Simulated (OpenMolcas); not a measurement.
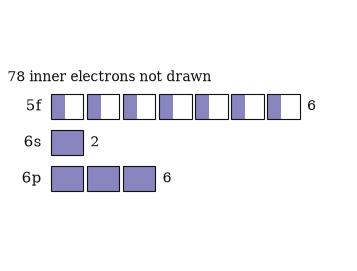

**Figure 1.** The outer shells of the leading configuration of the lowest level: a box for each of the 2l + 1 orbitals, shaded by the share of the shell that is filled, with the electron count at the right.

**Run report: Cm⁴⁺ complex, multiconfigurational calculation (part 1 of 2)**

- system: Cm⁴⁺ with 6 ligands (F; trigonal antiprism, 2.16 Å), neutralised by 6 outer point charges of +0.33 e, whose field is part of the energies.
- method: state-averaged CASSCF, active space 6 electrons in the shell 5f, basis ANO-RCC-VTZP on the metal and ANO-RCC-VDZP on the ligands, DKH2 scalar Hamiltonian, spin-orbit coupling by RASSI with atomic mean-field integrals (OpenMolcas)

Summary:

| quantity | value |
| --- | --- |
| outcome | converged |
| energy of the lowest spin-free term | −31789.39072 hartree |
| energy of the lowest spin-orbit level | −31789.45272 hartree |
| largest spread among components of a term | 0.4 cm⁻¹ |
| hardware | 1 thread of Arm Neoverse N1, 24 GiB of memory available, shared host |
| wall time | 5.2 min |
| peak memory | 1 GiB |

Notes:

Without dynamic correlation the splittings between terms come out too large, often by 20 to 50 %. To bear in mind: high states of lower spin cut, order of 5f levels may be wrong; covalent bonds, ligand orbitals missing from the active space; distances are set from ionic radii, not optimised; spin-free states above about 40,000 cm⁻¹ are left out of the spin-orbit step.

Input:
```
&GATEWAY
Coord
7

Cm 0.0 0.0 0.0
F 0.000000 1.739485 1.280543
F -1.506438 -0.869743 1.280543
F 1.506438 -0.869743 1.280543
F 0.000000 -1.739485 -1.280543
F 1.506438 0.869743 -1.280543
F -1.506438 0.869743 -1.280543
Basis=Cm.ANO-RCC-VTZP,F.ANO-RCC-VDZP
Group=XYZ
NoMove
AngMom=0.0 0.0 0.0
AMFI
RICD
XField
3 Angstrom 0
0.000000 3.833310 2.821938 0.333333
3.319743 -1.916656 2.821938 0.333333
3.319743 1.916656 -2.821938 0.333333
&SEWARD
&RASSCF
FileOrb=start.orb
Symmetry=1
Spin=7
nActEl=6 0 0
Inactive=36 37
Ras2=0 7
CIRoot=7 7 1
SDav=7
CIMx=300
Iter=150 100
PrWF=0.3
OrbListing=Nothing
MaxOrb=0
LevShft=1.0
>>> COPY $Project.JobIph JOB001
&RASSCF
FileOrb=start.orb
Symmetry=1
Spin=5
nActEl=6 0 0
Inactive=36 37
Ras2=0 7
CIRoot=140 140 1
SDav=140
CIMx=300
Iter=150 100
PrWF=0.3
OrbListing=Nothing
MaxOrb=0
CIOnly
LevShft=1.0
>>> COPY $Project.JobIph JOB002
&RASSCF
FileOrb=start.orb
Symmetry=1
Spin=3
nActEl=6 0 0
Inactive=36 37
Ras2=0 7
CIRoot=162 162 1
SDav=588
CIMx=300
Iter=150 100
PrWF=0.3
OrbListing=Nothing
MaxOrb=0
CIOnly
LevShft=1.0
>>> COPY $Project.JobIph JOB003
&RASSCF
FileOrb=start.orb
Symmetry=1
Spin=1
nActEl=6 0 0
Inactive=36 37
Ras2=0 7
CIRoot=162 162 1
SDav=490
CIMx=300
Iter=150 100
PrWF=0.3
OrbListing=Nothing
MaxOrb=0
CIOnly
LevShft=1.0
>>> COPY $Project.JobIph JOB004
&RASSI
NrOfJobIphs=3 7 88 74
1 2 3 4 5 6 7
1 2 3 4 5 6 7 8 9 10 11 12 13 14 15 16 17 18 19 20 21 22 23 24 25 26 27
28 29 30 31 32 33 34 35 36 37 38 39 40 41 42 43 44 45 46 47 48 49 50 51
52 53 54 55 56 57 58 59 60 61 62 63 64 65 66 67 68 69 70 71 72 73 74 75
76 77 78 79 80 81 82 83 84 85 86 87 88
1 2 3 4 5 6 7 8 9 10 11 12 13 14 15 16 17 18 19 20 21 22 23 24 25 26 27
28 29 30 31 32 33 34 35 36 37 38 39 40 41 42 43 44 45 46 47 48 49 50 51
52 53 54 55 56 57 58 59 60 61 62 63 64 65 66 67 68 69 70 71 72 73 74
IphNames
JOB001
JOB002
JOB003
EJob
SpinOrbit
DIPRint=1.0
SOCoupling=1000.0
Subsets=2
Property=9
'ANGMOM' 1 'ANGMOM' 2 'ANGMOM' 3 'MLTPL  1' 1 'MLTPL  1' 2 'MLTPL  1' 3
'AMFI' 1 'AMFI' 2 'AMFI' 3
SOProperty=3
'ANGMOM' 1 'ANGMOM' 2 'ANGMOM' 3
```

The file start.orb holds starting orbitals from an earlier step. A driver script formed the levels outside the program, from RASSI's spin-orbit matrix and the active-space energies, averaged over the components of each term or state.

Command:
```bash
OMP_NUM_THREADS=1 MOLCAS_MEM=2457 MOLCAS_PROJECT=a pymolcas a.inp > a.log  # once for each step of the input, in one work folder
```

Log (extracts):
```
--- SEWARD ---
Basis set label: CM.ANO-RCC...9S8P6D4F2G1H.

      Electronic valence basis set:
      ------------------
      Associated Effective Charge  96.000000 au
      Associated Actual Charge     96.000000 au
      Nuclear Model: Point charge

      Shell  nPrim  nBasis  Cartesian Spherical Contaminant
         s      26       9        X
         p      23       8        X
         d      17       6                 X
         f      13       4                 X
         g       5       2                 X
         h       3       1                 X
                  Relativistic Douglas-Kroll-Hess integrals:
                    - DKH order of Hamiltonian: 2
                    - DKH order of Properties : 0
                  Atomic mean-field integrals
--- RASSCF ---
Wave function specifications:
      -----------------------------

      Number of closed shell electrons         146
      Number of electrons in active shells       6
      Max number of holes in RAS1 space          0
      Max nr of electrons in RAS3 space          0
      Number of inactive orbitals               73
      Number of active orbitals                  7
      Number of secondary orbitals             124
      Spin quantum number                      3.0
      State symmetry                             1
Orbital specifications:
      -----------------------

      Symmetry species                           1   2
                                                ag  au
      Frozen orbitals                            0   0
      Inactive orbitals                         36  37
      Active orbitals                            0   7
      RAS1 orbitals                              0   0
      RAS2 orbitals                              0   7
      RAS3 orbitals                              0   0
      Secondary orbitals                        63  61
      Deleted orbitals                           0   0
      Number of basis functions                 99 105
      Number of CSFs                             7
      Number of root(s) required                 7
      Iter CI   SX   CI       RASSCF       Energy    max ROT     max BLB   max BLB  Level Ln srch  Step   QN
          iter iter root      energy       change     param      element    value   shift minimum  type update
 Nr of preliminary CI iterations:   1
      Total energies have been shifted. Add               -31000.00 au
        1   1   11    0  -788.23855203    0.00E+00  -5.24E-02   21  60 1  3.40E-01*  1.24   0.00    SX    NO
        2   1   12    0  -789.18397014   -9.45E-01* -3.85E-02   25  47 1  1.41E-01*  0.80   0.00    SX    NO
        3   1   12    0  -789.34650236   -1.63E-01*  1.82E-02   25  47 1  6.06E-02*  0.68   0.00    SX    NO
        4   1   12    0  -789.37448922   -2.80E-02*  8.66E-03   25  47 1  2.80E-02*  0.63   0.00    SX    NO
        5   1   12    0  -789.38049706   -6.01E-03* -6.23E-03   25  47 1  1.31E-02*  0.63   1.76    LS   YES
        6   1   11    0  -789.38188925   -1.39E-03* -1.85E-03   19  64 1 -1.18E-02*  0.62   1.06    QN   YES
        7   1   11    0  -789.38222884   -3.40E-04* -8.42E-04   15  72 1  3.74E-03*  0.61   0.87    QN   YES
        8   1    9    0  -789.38229928   -7.04E-05*  5.79E-04   21  43 2 -6.85E-04*  0.62   1.28    QN   YES
        9   1    8    0  -789.38230818   -8.90E-06*  1.95E-04   21  43 2 -2.05E-04*  0.62   1.15    QN   YES
       10   1    8    0  -789.38230906   -8.74E-07*  7.38E-05   22  65 2  1.24E-04*  0.62   1.35    QN   YES
       11   1    7    0  -789.38230923   -1.69E-07*  1.32E-05   20  63 2  2.32E-05   0.62   1.18    QN   YES
       12   1    6    0  -789.38230925   -1.80E-08* -6.10E-06   26  64 2 -9.80E-06   0.62   1.20    QN   YES
       13   1    5    0  -789.38230925   -2.20E-09   2.48E-06   22  65 2 -4.62E-06   0.62   2.50    QN   YES
      Convergence after 13 iterations
       14   1    5    0  -789.38230925   -1.86E-10   2.48E-06   22  65 2 -1.58E-06   0.62   2.50    QN   YES
      Natural orbitals and occupation numbers for root  1
      sym 2:   1.000000  -0.000000   1.000000   1.000000   1.000000   1.000000   1.000000
      Natural orbitals and occupation numbers for root  2
      sym 2:   1.000000   1.000000   1.000000   1.000000   1.000000   0.000000   1.000000
      Natural orbitals and occupation numbers for root  3
      sym 2:   1.000000   1.000000   1.000000  -0.000000   1.000000   1.000000   1.000000
::    RASSCF root number  1 Total energy: -31789.39072172
::    RASSCF root number  2 Total energy: -31789.39072171
::    RASSCF root number  3 Total energy: -31789.38927275
::    RASSCF root number  4 Total energy: -31789.37782303
::    RASSCF root number  5 Total energy: -31789.37782302
::    RASSCF root number  6 Total energy: -31789.37677447
::    RASSCF root number  7 Total energy: -31789.37302804
--- RASSCF ---
Wave function specifications:
      -----------------------------

      Number of closed shell electrons         146
      Number of electrons in active shells       6
      Max number of holes in RAS1 space          0
      Max nr of electrons in RAS3 space          0
      Number of inactive orbitals               73
      Number of active orbitals                  7
      Number of secondary orbitals             124
      Spin quantum number                      2.0
      State symmetry                             1
Orbital specifications:
      -----------------------

      Symmetry species                           1   2
                                                ag  au
      Frozen orbitals                            0   0
      Inactive orbitals                         36  37
      Active orbitals                            0   7
      RAS1 orbitals                              0   0
      RAS2 orbitals                              0   7
      RAS3 orbitals                              0   0
      Secondary orbitals                        63  61
      Deleted orbitals                           0   0
      Number of basis functions                 99 105
      Number of CSFs                           140
      Number of root(s) required               140
      Iter CI   SX   CI       RASSCF       Energy    max ROT     max BLB   max BLB  Level Ln srch  Step   QN
          iter iter root      energy       change     param      element    value   shift minimum  type update
 Nr of preliminary CI iterations:   1
        1   1    0    0-31789.20953976    0.00E+00   0.00E+00   44  51 2 -1.25E-02*  0.00   0.00    SX    NO
      Natural orbitals and occupation numbers for root  1
      sym 2:   0.940013   1.051967   0.634618   0.679926   1.051967   0.634618   1.006891
      Natural orbitals and occupation numbers for root  2
      sym 2:   0.649436   1.092744   0.616784   0.918983   0.994535   0.686428   1.041089
      Natural orbitals and occupation numbers for root  3
      sym 2:   0.588301   0.999781   0.703340   0.908449   1.093884   0.669935   1.036310
::    RASSCF root number  1 Total energy: -31789.29887438
::    RASSCF root number  2 Total energy: -31789.29874741
::    RASSCF root number  3 Total energy: -31789.29874741
::    RASSCF root number  4 Total energy: -31789.29530287
::    RASSCF root number  5 Total energy: -31789.29530287
::    RASSCF root number  6 Total energy: -31789.29330728
::    RASSCF root number  7 Total energy: -31789.29282107
::    RASSCF root number  8 Total energy: -31789.29282107
::    RASSCF root number  9 Total energy: -31789.29002074
::    RASSCF root number 10 Total energy: -31789.29002074
::    RASSCF root number 11 Total energy: -31789.28994673
::    RASSCF root number 12 Total energy: -31789.28994673
::    RASSCF root number 13 Total energy: -31789.28933005
::    RASSCF root number 14 Total energy: -31789.28546011
::    RASSCF root number 15 Total energy: -31789.28546010
::    RASSCF root number 16 Total energy: -31789.28525186
::    RASSCF root number 17 Total energy: -31789.28197549
::    RASSCF root number 18 Total energy: -31789.28169978
::    RASSCF root number 19 Total energy: -31789.28160530
::    RASSCF root number 20 Total energy: -31789.28160529
::    RASSCF root number 21 Total energy: -31789.28128032
::    RASSCF root number 22 Total energy: -31789.28128032
::    RASSCF root number 23 Total energy: -31789.27448546
::    RASSCF root number 24 Total energy: -31789.27445850
::    RASSCF root number 25 Total energy: -31789.27445850
::    RASSCF root number 26 Total energy: -31789.27426600
::    RASSCF root number 27 Total energy: -31789.27426600
::    RASSCF root number 28 Total energy: -31789.27390276
::    RASSCF root number 29 Total energy: -31789.27221747
::    RASSCF root number 30 Total energy: -31789.27165999
--- RASSCF ---
Wave function specifications:
      -----------------------------

      Number of closed shell electrons         146
      Number of electrons in active shells       6
      Max number of holes in RAS1 space          0
      Max nr of electrons in RAS3 space          0
      Number of inactive orbitals               73
      Number of active orbitals                  7
      Number of secondary orbitals             124
      Spin quantum number                      1.0
      State symmetry                             1
Orbital specifications:
      -----------------------

      Symmetry species                           1   2
                                                ag  au
      Frozen orbitals                            0   0
      Inactive orbitals                         36  37
      Active orbitals                            0   7
      RAS1 orbitals                              0   0
      RAS2 orbitals                              0   7
      RAS3 orbitals                              0   0
      Secondary orbitals                        63  61
      Deleted orbitals                           0   0
      Number of basis functions                 99 105
      Number of CSFs                           588
      Number of root(s) required               162
      Iter CI   SX   CI       RASSCF       Energy    max ROT     max BLB   max BLB  Level Ln srch  Step   QN
          iter iter root      energy       change     param      element    value   shift minimum  type update
 Nr of preliminary CI iterations:   1
        1   1    0    0-31789.20289935    0.00E+00   0.00E+00   44  51 2 -1.59E-02*  0.00   0.00    SX    NO
      Natural orbitals and occupation numbers for root  1
      sym 2:   0.762140   1.635913   0.302252   0.229272   1.635912   0.302254   1.132257
      Natural orbitals and occupation numbers for root  2
      sym 2:   0.305423   1.554463   0.390616   0.725072   1.155122   0.264576   1.604729
      Natural orbitals and occupation numbers for root  3
      sym 2:   0.305095   1.170866   0.387097   0.726074   1.493415   0.266712   1.650741
::    RASSCF root number  1 Total energy: -31789.22822505
::    RASSCF root number  2 Total energy: -31789.22817878
::    RASSCF root number  3 Total energy: -31789.22817878
::    RASSCF root number  4 Total energy: -31789.22652329
::    RASSCF root number  5 Total energy: -31789.22652328
::    RASSCF root number  6 Total energy: -31789.22597692
::    RASSCF root number  7 Total energy: -31789.22586410
::    RASSCF root number  8 Total energy: -31789.22586410
::    RASSCF root number  9 Total energy: -31789.22466118
::    RASSCF root number 10 Total energy: -31789.22466118
::    RASSCF root number 11 Total energy: -31789.22440663
::    RASSCF root number 12 Total energy: -31789.22440502
::    RASSCF root number 13 Total energy: -31789.22388935
::    RASSCF root number 14 Total energy: -31789.22386570
::    RASSCF root number 15 Total energy: -31789.22386569
::    RASSCF root number 16 Total energy: -31789.22343068
::    RASSCF root number 17 Total energy: -31789.22342551
::    RASSCF root number 18 Total energy: -31789.22342551
::    RASSCF root number 19 Total energy: -31789.22282700
::    RASSCF root number 20 Total energy: -31789.22282700
::    RASSCF root number 21 Total energy: -31789.22259960
::    RASSCF root number 22 Total energy: -31789.22132038
::    RASSCF root number 23 Total energy: -31789.22132037
::    RASSCF root number 24 Total energy: -31789.22118164
::    RASSCF root number 25 Total energy: -31789.22104083
::    RASSCF root number 26 Total energy: -31789.22066158
::    RASSCF root number 27 Total energy: -31789.22066158
::    RASSCF root number 28 Total energy: -31789.21958143
::    RASSCF root number 29 Total energy: -31789.21938229
::    RASSCF root number 30 Total energy: -31789.21938229
--- RASSCF ---
Wave function specifications:
      -----------------------------

      Number of closed shell electrons         146
      Number of electrons in active shells       6
      Max number of holes in RAS1 space          0
      Max nr of electrons in RAS3 space          0
      Number of inactive orbitals               73
      Number of active orbitals                  7
      Number of secondary orbitals             124
      Spin quantum number                      0.0
      State symmetry                             1
Orbital specifications:
      -----------------------

      Symmetry species                           1   2
                                                ag  au
      Frozen orbitals                            0   0
      Inactive orbitals                         36  37
      Active orbitals                            0   7
      RAS1 orbitals                              0   0
      RAS2 orbitals                              0   7
      RAS3 orbitals                              0   0
      Secondary orbitals                        63  61
      Deleted orbitals                           0   0
      Number of basis functions                 99 105
      Number of CSFs                           490
      Number of root(s) required               162
      Iter CI   SX   CI       RASSCF       Energy    max ROT     max BLB   max BLB  Level Ln srch  Step   QN
          iter iter root      energy       change     param      element    value   shift minimum  type update
 Nr of preliminary CI iterations:   1
        1   1    0    0-31789.16117448    0.00E+00   0.00E+00   44  51 2 -1.85E-02*  0.00   0.00    SX    NO
      Natural orbitals and occupation numbers for root  1
      sym 2:   0.317766   1.675397   0.231425   0.250965   1.675397   0.231426   1.617624
      Natural orbitals and occupation numbers for root  2
      sym 2:   0.866980   1.644830   0.256505   0.236249   1.644828   0.256506   1.094102
      Natural orbitals and occupation numbers for root  3
      sym 2:   0.308129   1.548207   0.392573   0.805901   1.151585   0.177683   1.615922
::    RASSCF root number  1 Total energy: -31789.19938674
::    RASSCF root number  2 Total energy: -31789.19785076
::    RASSCF root number  3 Total energy: -31789.19736637
::    RASSCF root number  4 Total energy: -31789.19736636
::    RASSCF root number  5 Total energy: -31789.19584718
::    RASSCF root number  6 Total energy: -31789.19584718
::    RASSCF root number  7 Total energy: -31789.19244354
::    RASSCF root number  8 Total energy: -31789.19233255
::    RASSCF root number  9 Total energy: -31789.19233255
::    RASSCF root number 10 Total energy: -31789.19194653
::    RASSCF root number 11 Total energy: -31789.19051503
::    RASSCF root number 12 Total energy: -31789.19042119
::    RASSCF root number 13 Total energy: -31789.19042119
::    RASSCF root number 14 Total energy: -31789.18996164
::    RASSCF root number 15 Total energy: -31789.18803146
::    RASSCF root number 16 Total energy: -31789.18803146
::    RASSCF root number 17 Total energy: -31789.18779926
::    RASSCF root number 18 Total energy: -31789.18744164
::    RASSCF root number 19 Total energy: -31789.18744164
::    RASSCF root number 20 Total energy: -31789.18725861
::    RASSCF root number 21 Total energy: -31789.18708994
::    RASSCF root number 22 Total energy: -31789.18708994
::    RASSCF root number 23 Total energy: -31789.18701658
::    RASSCF root number 24 Total energy: -31789.18576710
::    RASSCF root number 25 Total energy: -31789.18549716
::    RASSCF root number 26 Total energy: -31789.18549716
::    RASSCF root number 27 Total energy: -31789.18419544
::    RASSCF root number 28 Total energy: -31789.18397345
::    RASSCF root number 29 Total energy: -31789.18397345
::    RASSCF root number 30 Total energy: -31789.18387145
```

(Continued in part 2.)
